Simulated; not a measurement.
# TeWO (2H monolayer (Janus)): band edges against the vacuum level, part 2 of 2

Wanted: ionisation potential and electron affinity of TeWO (2H monolayer (Janus)) from density functionals and G0W0.

Density functionals and G0W0, plane waves, PAW, Coulomb interaction cut off across the vacuum. Known limits of the many-body steps: not at the basis limit; coarse mesh for a sheet; no spin-orbit coupling.

So far. Step 5 (PBE0, 6×6×1 mesh): The gap stands +1.23 eV against PBE. Step 6 (G0W0@PBE, 100 bands, 6×6×1 mesh): The gap on the mesh goes from 0.72 eV to 1.40 eV, a correction of +0.68 eV. Between the two edge states, bare exchange in place of the xc potential would open the gap by 5.55 eV, and correlation takes back 4.87 eV.

## (7) G0W0@PBE, 250 bands, 6×6×1 mesh

Level of this step: G0W0 on PBE, plane waves, PAW; PAW set soft_1.

Bands and screening cutoff are moved together, since each hides the error of the other.

Contents of input.yaml:

```yaml
crystal:
  lattice:
    - [3.1874273731, 0.0, 0.0]
    - [-1.5937136866, 2.7603930778, 0.0]
    - [0.0, 0.0, 29.3]
  atoms:
    - { symbol: W, position: [0.3333333333, 0.6666666667, 0.5153992336] }
    - { symbol: O, position: [0.6666666667, 0.3333333333, 0.5520064464] }
    - { symbol: Te, position: [0.6666666667, 0.3333333333, 0.4479935536] }
  periodic: [true, true, false]
kpoints:
  mp_grid: { grid: [6, 6, 1] }
hamiltonian:
  xc: pbe
  pseudopotentials: { kind: paw, paw: { folder: soft_1 } }
scf:
  occupations: { method: fixed }
gw:
  n_empty_bands: 232
  ecut_chi: 54.0
  qp_bands: [v2, c2]
  qp_kpoints: band_edges
  screening: { model: contour_deformation }
```

Command:

```console
dft run input.yaml --threads 8 --pin off --max-ram 17510MiB --backend cpu --events-out ev --progress --plain --runs-dir out
```

Numbers of over 12 decimals in the logs are rounded to 6 here.

What it wrote:

```text
[...]
Crystal: 3 atoms, lattice volume = 257.798 Å³
Basis set: ecut = 420 eV, 5113 PW (Γ)
Bands: 22, of which v1, the nominal top of the filled ones, is band 18 counted from 1 (17 counted from 0)
Symmetry: 6 space group operations
[...]
k-points: 7 of 36 (time reversal used)
[...]
1    20     -2.3194   -16.2613    -3.7043   -20.7611  0.7069    -1.4935    -1.5240  root
[...]
6    17     -7.4666   -20.9071     2.9905   -17.7933  0.7052    -7.5904    -7.5900  root
     6    18     -5.8638   -18.4172     1.0250   -17.3658  0.7167    -5.8902    -5.8902  root
     6    19     -3.8339   -15.1495    -3.7380   -19.5400  0.7079    -3.1578    -3.1814  root
     6    20     -3.0141   -14.7984    -3.5079   -19.0251  0.7136    -2.2806    -2.2952  root
[key lines of the parts left out:]
SCF converged after 12 iterations
Free energy (F): -17932.751478 eV
Fermi energy:    -4.596465 eV
```

Run time: 42 s. Hardware: 8 threads of Arm Neoverse V1, shared host; peak memory 2.8 GiB; 5.1 min of CPU time.

Numbers from this step:

```yaml
bands_summed: 250
plane_waves_in_the_screening_matrix: 197
g0w0_gap_on_the_mesh: 1.243 eV
k_of_the_valence_top: 0, 0, 0
k_of_the_conduction_bottom: 0, -0.5, 0
starting_gap_on_the_mesh: 0.7164 eV
least_direct_g0w0_gap_on_the_computed_points: 2.410 eV
```

Against the run with 6×6×1 mesh, 82 empty bands, screening to 27 eV, PAW set soft_1 files, the gap moves by −0.16 eV.

## (8) G0W0@PBE, 517 bands, 6×6×1 mesh

Changes to input.yaml since step 7:

```diff
@@ -17,5 +17,6 @@
   occupations: { method: fixed }
+  convergence: { dr2_threshold: 1.0e-10 }
 gw:
-  n_empty_bands: 232
-  ecut_chi: 54.0
+  n_empty_bands: 499
+  ecut_chi: 90.0
   qp_bands: [v2, c2]
```

What it wrote:

```text
[...]
Crystal: 3 atoms, lattice volume = 257.798 Å³
Basis set: ecut = 420 eV, 5113 PW (Γ)
Bands: 22, of which v1, the nominal top of the filled ones, is band 18 counted from 1 (17 counted from 0)
Symmetry: 6 space group operations
[...]
k-points: 7 of 36 (time reversal used)
[...]
1    20     -2.3194   -16.2613    -3.9298   -20.7611  0.7027    -1.7342    -1.7494  root
[...]
6    17     -7.4666   -20.9071     2.7851   -17.7933  0.7019    -7.7991    -7.7953  root
     6    18     -5.8638   -18.4172     0.8064   -17.3658  0.7130    -6.1108    -6.1088  root
     6    19     -3.8339   -15.1495    -3.9502   -19.5400  0.7012    -3.3851    -3.3935  root
     6    20     -3.0140   -14.7984    -3.7139   -19.0252  0.7096    -2.4914    -2.5012  root
[key lines of the parts left out:]
SCF converged after 15 iterations
Free energy (F): -17932.751478 eV
Fermi energy:    -4.596438 eV
```

The job ended after 3.5 min (8 threads; peak memory 7.1 GiB).

This step gave:

```
bands summed                                 : 517
plane waves in the screening matrix          : 543
G0W0 gap on the mesh                         : 1.240 eV
k of the valence top                         : 0, 0, 0
k of the conduction bottom                   : 0, -0.5, 0
starting gap on the mesh                     : 0.7164 eV
least direct G0W0 gap on the computed points : 2.435 eV
```

Against the run with 6×6×1 mesh, 232 empty bands, screening to 54 eV, PAW set soft_1 files, the gap moves by −0.003 eV.

## (9) G0W0@PBE, 936 bands, 6×6×1 mesh

Changes to input.yaml since step 8:

```diff
@@ -17,6 +17,5 @@
   occupations: { method: fixed }
-  convergence: { dr2_threshold: 1.0e-10 }
 gw:
-  n_empty_bands: 499
-  ecut_chi: 90.0
+  n_empty_bands: 918
+  ecut_chi: 135.0
   qp_bands: [v2, c2]
```

What it wrote:

```text
[...]
Crystal: 3 atoms, lattice volume = 257.798 Å³
Basis set: ecut = 420 eV, 5113 PW (Γ)
Bands: 22, of which v1, the nominal top of the filled ones, is band 18 counted from 1 (17 counted from 0)
Symmetry: 6 space group operations
[...]
k-points: 7 of 36 (time reversal used)
[...]
1    20     -2.3194   -16.2613    -4.0890   -20.7611  0.6986    -1.9020    -1.9087  root
[...]
6    17     -7.4666   -20.9071     2.6411   -17.7933  0.7027    -7.9487    -7.9393  root
     6    18     -5.8638   -18.4172     0.6747   -17.3658  0.7114    -6.2452    -6.2405  root
     6    19     -3.8339   -15.1495    -4.0838   -19.5400  0.6974    -3.5233    -3.5272  root
     6    20     -3.0141   -14.7984    -3.8516   -19.0251  0.7093    -2.6338    -2.6390  root
[key lines of the parts left out:]
SCF converged after 12 iterations
Free energy (F): -17932.751478 eV
Fermi energy:    -4.596465 eV
```

The job ended after 16 min (8 threads; peak memory 14 GiB).

This step gave:

```
bands summed                                 : 936
plane waves in the screening matrix          : 817
G0W0 gap on the mesh                         : 1.275 eV
k of the valence top                         : 0, 0, 0
k of the conduction bottom                   : 0, -0.5, 0
starting gap on the mesh                     : 0.7164 eV
least direct G0W0 gap on the computed points : 2.451 eV
```

Against the run with 6×6×1 mesh, 499 empty bands, screening to 90 eV, PAW set soft_1 files, the gap moves by +0.04 eV.

## (10) Edges on one scale

Energies in eV below the vacuum level of the top face. Times are wall times on 8 threads of Arm Neoverse V1, shared host, good to a factor of about two.

```tsv
level	mesh	ionisation potential	electron affinity	difference	time
PBE	9×9×1	5.84	5.14	0.70	3.3 s
r2SCAN	9×9×1	6.08	5.25	0.83	5.1 s
HSE06	6×6×1	6.41	5.17	1.24	41 s
PBE0	6×6×1	6.77	4.84	1.93	39 s
G0W0@PBE, 100 bands	6×6×1	5.61	4.20	1.40	11 s
G0W0@PBE, 250 bands	6×6×1	5.76	4.52	1.24	42 s
G0W0@PBE, 517 bands	6×6×1	5.95	4.71	1.24	3.5 min
G0W0@PBE, 936 bands	6×6×1	6.10	4.83	1.28	16 min
```

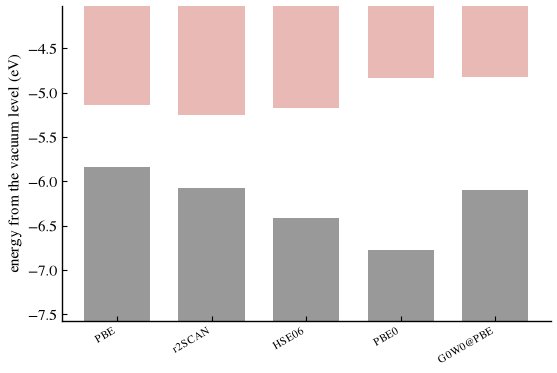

Valence (lower) and conduction (upper) bands against the vacuum level.

## (11) Results

```json
{
 "PBE": "IP 5.84 eV, EA 5.14 eV",
 "r2SCAN": "IP 6.08 eV, EA 5.25 eV",
 "HSE06": "IP 6.41 eV, EA 5.17 eV",
 "PBE0": "IP 6.77 eV, EA 4.84 eV",
 "G0W0@PBE, 936 bands (short of the band limit)": "IP 6.10 eV, EA 4.83 eV",
 "estimated G0W0 limit": "IP 6.29 eV, EA 4.97 eV",
 "known limits": "not at the basis limit; coarse mesh for a sheet; no spin-orbit coupling"
}
```

From 100 to 936 bands the ionisation potential grows by +0.50 eV while the gap changes by −0.13 eV. A line in one over the bands estimates limits of 6.29 eV and 4.97 eV; the pair below gives 6.13 eV for the first, so the estimate is still climbing and is likely low. The sheet has a dipole: the vacuum levels of its two faces differ (by 2.49 eV in one of the runs), so the bottom face's values shift. Absolute G0W0 levels, the valence edge above all, usually converge more slowly with bands than the gap, and all values hold for this one mesh. The mesh in the plane is coarse for a sheet; gap and any exciton binding can still move on denser ones. The many-body steps are scalar-relativistic: spin-orbit coupling is not in them.

[Paths, hosts, dates, memory and timing lines, banners, echoed tables and standing remarks are left out of the program output.]

[Logs are printed without paths, hosts, clocks, repeated set-up lines and the standing remarks that a program may print on its own settings, such as how far it seeks lower states.]

[Runs of the session that timed out or met a known fault of the program may be left out.]

[Cells called generated may have been cut or substituted from an entry of the Crystallography Open Database or the Materials Project.]

[Hosts, paths, dates, database ids (printed as entryN), source tags and the programs' standing remarks are cut or masked in the printed files.]
